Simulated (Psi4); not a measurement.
# One shape, several levels: singlet C2H4Cl−

Wanted: a comparison of 3 runs (HF/STO-3G, B3LYP/6-31G*, TPSSh/6-311+G**) of singlet C2H4Cl−. 

The calculation is run with Psi4 1.11.

## (1) The structure to begin with

C2H4Cl− has 7 atoms, charge -1, and is taken as a singlet. As SMILES of the parent species, `C[CH]Cl`. Geometry: relaxed at GFN2-xTB. That shape belongs to the parent species and isn't relaxed for this state.

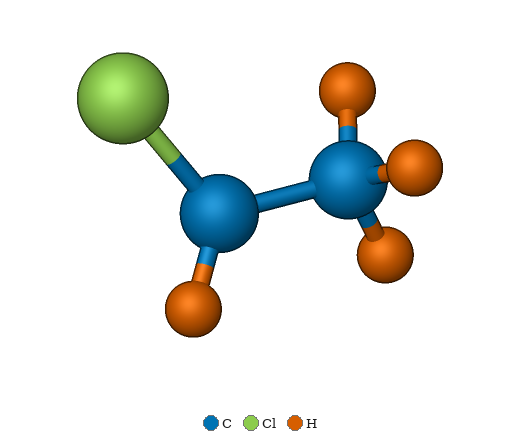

Viewed from a chosen angle; carbon blue, chlorine green, hydrogen orange.

## (2) Energy and gradient at HF/STO-3G (run 1)

c2h4cl_ase.py reads:

```python
import numpy as np
from ase.calculators.psi4 import Psi4
from ase import Atoms

atoms = Atoms(['C', 'C', 'Cl', 'H', 'H', 'H', 'H'], positions=[
    [-0.533830, 0.394970, -0.116320],
    [0.502730, -0.635300, 0.086250],
    [1.766560, -0.343370, 1.180450],
    [-1.409210, -0.053070, -0.581990],
    [-0.187200, 1.205590, -0.770050],
    [-0.820800, 0.847010, 0.832120],
    [0.681750, -1.415820, -0.630460],
])
calc = Psi4(atoms=atoms, method='scf', basis='STO-3G', memory='1600MB', num_threads=1, charge=-1, multiplicity=1, label='psi4-calc')
calc.psi4.set_options({'puream': True, 'e_convergence': 1e-09, 'd_convergence': 1e-08, 'scf_type': 'pk'})
atoms.calc = calc

forces = atoms.get_forces()
print(f'energy: {atoms.get_potential_energy():.6f} eV')
print('forces / eV A^-1')
print(np.round(forces, 5))
```

Launch:

```sh
$ python c2h4cl_ase.py
```

psi4-calc.dat:

```text
[...]
  Running in c1 symmetry.
[...]
  Nuclear repulsion =   95.703095258200037
[...]
  Multiplicity = 1
[...]
  Nalpha       = 17
  Nbeta        = 17
[...]
    Number of basis functions: 23
[...]
   @RHF iter   1:  -531.42653666837282   -1.69126e+00   7.19298e-03 ADIIS/DIIS
[...]
   @RHF iter  10:  -531.44769921811144   -5.68434e-13   5.55383e-09 DIIS
[...]
    Orbital Energies [Eh]
    ---------------------
    Doubly Occupied:
       1A   -103.347284     2A    -10.784054     3A    -10.541868
       4A    -10.042569     5A     -7.486356     6A     -7.482099
       7A     -7.481646     8A     -0.759390     9A     -0.667395
      10A     -0.427917    11A     -0.307081    12A     -0.289313
      13A     -0.212600    14A     -0.165826    15A     -0.141984
      16A     -0.091553    17A      0.156872
[...]
  @RHF Final Energy:  -531.44769921811144
   => Energetics <=
    Nuclear Repulsion Energy =             95.7030952582000367
    One-Electron Energy =                -934.1574620474822268
    Two-Electron Energy =                 307.0066675711707376
    Total Energy =                       -531.4476992181114383
[...]
  -Total Gradient:
     Atom            X                  Y                   Z
    ------   -----------------  -----------------  -----------------
       1       -0.030862192103     0.001792437255     0.006650246638
       2        0.088539357118     0.064939474116     0.049189842868
       3       -0.082713002848    -0.023689139664    -0.062617688112
       4        0.005554983465    -0.004702582183     0.001063522544
       5        0.017117488179    -0.018943784653     0.004423860804
       6        0.008168755634    -0.005757657781     0.000986927681
       7       -0.005805389440    -0.013638747089     0.000303287576
[...]
```

The script printed:

```text
energy: -14461.428495 eV
forces / eV A^-1
[[ 1.587   -0.09217 -0.34197]
 [-4.55288 -3.33932 -2.52944]
 [ 4.25327  1.21814  3.21993]
 [-0.28565  0.24182 -0.05469]
 [-0.88022  0.97413 -0.22748]
 [-0.42005  0.29607 -0.05075]
 [ 0.29853  0.70133 -0.0156 ]]
```

It took 1.8 s on 1 thread of Intel Xeon at 2.60GHz (Ice Lake), shared host; peak memory 0.19 GiB.

## (3) A single-point energy at B3LYP/6-31G(d) (spherical functions) (run 2)

input.in reads:

```
memory 1.6 GB

molecule molecule1 {
  -1 1
  C     -0.533830     0.394970    -0.116320
  C      0.502730    -0.635300     0.086250
  Cl     1.766560    -0.343370     1.180450
  H     -1.409210    -0.053070    -0.581990
  H     -0.187200     1.205590    -0.770050
  H     -0.820800     0.847010     0.832120
  H      0.681750    -1.415820    -0.630460
  units angstrom
  symmetry c1
}

set {
  puream true
  e_convergence 1e-09
  d_convergence 1e-08
  scf_type pk
  dft_radial_points 99
  dft_spherical_points 590
}

e_tot, wfn = energy('b3lyp/6-31G*', return_wfn=True)
oeprop(wfn, 'DIPOLE', 'WIBERG_LOWDIN_INDICES', 'MAYER_INDICES', title='B3LYP')
```

Launch:

```sh
$ psi4 -i input.in -o input.out -n 1
```

input.out:

```text
[...]
  Running in c1 symmetry.
[...]
  Nuclear repulsion =   95.703095258200037
[...]
  Multiplicity = 1
[...]
  Nalpha       = 17
  Nbeta        = 17
[...]
    Number of basis functions: 54
[...]
   @RKS iter   1:  -538.32675425009029    1.04141e-01   1.52698e-02 ADIIS/DIIS
[...]
   @RKS iter  11:  -538.71201327267863   -7.04858e-12   9.87470e-09 DIIS
[...]
  @RKS Final Energy:  -538.71201327267863
   => Energetics <=
    Nuclear Repulsion Energy =             95.7030952582000367
    One-Electron Energy =                -938.6113943115408347
    Two-Electron Energy =                 337.2020652348884369
    DFT Exchange-Correlation Energy =     -33.0057794542262286
    Empirical Dispersion Energy =           0.0000000000000000
    VV10 Nonlocal Energy =                  0.0000000000000000
    Total Energy =                       -538.7120132726786323
[...]
 Multipole Moments:
 ------------------------------------------------------------------------------------
     Multipole            Electronic (a.u.)      Nuclear  (a.u.)        Total (a.u.)
 ------------------------------------------------------------------------------------
 L = 1.  Multiply by 2.5417464519 to convert [e a0] to [Debye]
 Dipole X            :          6.2798312           -5.9279312            0.3519000
 Dipole Y            :         -1.2669211            1.5050472            0.2381261
 Dipole Z            :          4.2127388           -3.9478587            0.2648802
 Magnitude           :                                                    0.5006986
[...]
```

Run time: 9 s. Hardware: 1 thread of Intel Xeon at 2.60GHz (Ice Lake), shared host; peak memory 0.79 GiB.

## (4) The energy at TPSSh/6-311+G(d,p) (run 3)

job.in reads:

```
memory 1600 mb

molecule geom {
  -1 1
  C     -1.00879250     0.74638513    -0.21981294
  C      0.95002201    -1.20054301     0.16298888
  Cl     3.33831458    -0.64887526     2.23072720
  H     -2.66302095    -0.10028777    -1.09980171
  H     -0.35375673     2.27823492    -1.45518360
  H     -1.55108720     1.60061692     1.57247890
  H      1.28832079    -2.67551204    -1.19139673
  units au
  symmetry c1
}

set puream true
set e_convergence 1e-09
set d_convergence 1e-08
set scf_type pk
set dft_radial_points 99
set dft_spherical_points 590

e, wfn = energy("tpssh/6-311+G**", return_wfn=True)
```

Launch:

```sh
$ psi4 -n 1 job.in job.out
```

job.out:

```text
[...]
  Running in c1 symmetry.
[...]
  Nuclear repulsion =   95.703095347469485
[...]
  Multiplicity = 1
[...]
  Nalpha       = 17
  Nbeta        = 17
[...]
    Number of basis functions: 98
[...]
   @RKS iter   1:  -538.17381437155746    2.59206e-01   1.09813e-02 ADIIS/DIIS
[...]
   @RKS iter  13:  -538.80117267623143   -9.89075e-12   7.03709e-09 DIIS
[...]
  @RKS Final Energy:  -538.80117267623143
   => Energetics <=
    Nuclear Repulsion Energy =             95.7030953474694854
    One-Electron Energy =                -937.5376277027880860
    Two-Electron Energy =                 339.9224838458185900
    DFT Exchange-Correlation Energy =     -36.8891241667314347
    Empirical Dispersion Energy =           0.0000000000000000
    VV10 Nonlocal Energy =                  0.0000000000000000
    Total Energy =                       -538.8011726762314311
[...]
 Multipole Moments:
 ------------------------------------------------------------------------------------
     Multipole            Electronic (a.u.)      Nuclear  (a.u.)        Total (a.u.)
 ------------------------------------------------------------------------------------
 L = 1.  Multiply by 2.5417464519 to convert [e a0] to [Debye]
 Dipole X            :          6.2916287           -5.9279312            0.3636975
 Dipole Y            :         -1.0651340            1.5050471            0.4399131
 Dipole Z            :          4.2046850           -3.9478586            0.2568264
 Magnitude           :                                                    0.6259067
[...]
```

Run time: 58 s. Hardware: 1 thread of Intel Xeon at 2.60GHz (Ice Lake), shared host; peak memory 0.81 GiB.

## (5) The series

```csv
run,level,task,integration grid,energy (Eh),HOMO energy (eV),LUMO energy (eV),HOMO–LUMO gap (eV),wall time
1,HF/STO-3G,gradient,–,-531.447699,4.27,21.91,17.64,1.8 s
2,B3LYP/6-31G* (spherical functions),energy,99 radial × 590 angular,-538.712013,3.79,8.45,4.66,9 s
3,TPSSh/6-311+G**,energy,99 radial × 590 angular,-538.801173,2.77,4.11,1.33,58 s
```

## (6) Outcome

```
                                                    quantity          value
                                         run 3: total energy  -538.80117 Eh
                                          run 3: HOMO energy        2.77 eV
                                          run 3: LUMO energy        4.11 eV
run 3: HOMO–LUMO gap (to an unbound level, set by the basis)        1.33 eV
```

The HOMO–LUMO gap runs from 1.33 eV (TPSSh/6-311+G**) to 17.64 eV (HF/STO-3G). The two ends differ in method and basis. The empty levels of an anion lie above zero and hang on the basis. Totals of different functionals can't be ranked against each other. In runs 1, 2, 3 the HOMO lies above zero, so the outermost electron may be held by the basis alone. In run 1 the basis is minimal, so the values are rough. All runs together took 68 s, the longest 58 s.
